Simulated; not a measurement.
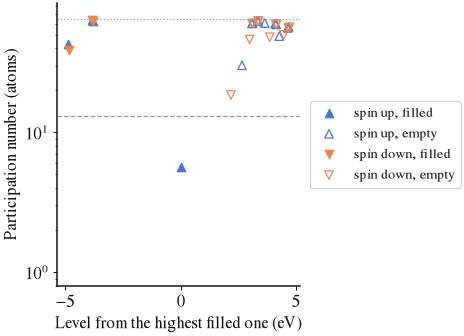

Levels near the gap of a 65-atom cell against the number of atoms over which each spreads (dotted: all atoms; dashed: a fifth of them). Host C with interstitial F.

System: C₆₄F (defect cell), 65 atoms in the cell; a = 7.11 Å, b = 7.11 Å, c = 7.11 Å, α = 90.00°, β = 90.00°, γ = 90.00°.

Computed with an electronic-structure code: DFT, HSE06, PAW, plane waves, one k point, (0.25, 0.25, 0.25), 420 eV cutoff, Fermi-Dirac smearing of 0.01 eV.

### Which of these levels are localised (under the dashed line)?

1 of the 30 levels shown spreads over less than a fifth of the cell: 0.00 eV (spin up, filled, over about 6 atoms, mostly C).

### What is the spin state?

The cell's moment is 1.0 μB.

One k point in a finite cell, so levels carry errors of tenths of an eV.

Time and hardware: the HSE06 single point behind this (65 atoms in its input) took 42 s of wall time on one NVIDIA H100 GPU, with 2 threads of AMD EPYC 7R13. The host was shared with other jobs. The program was a development build.
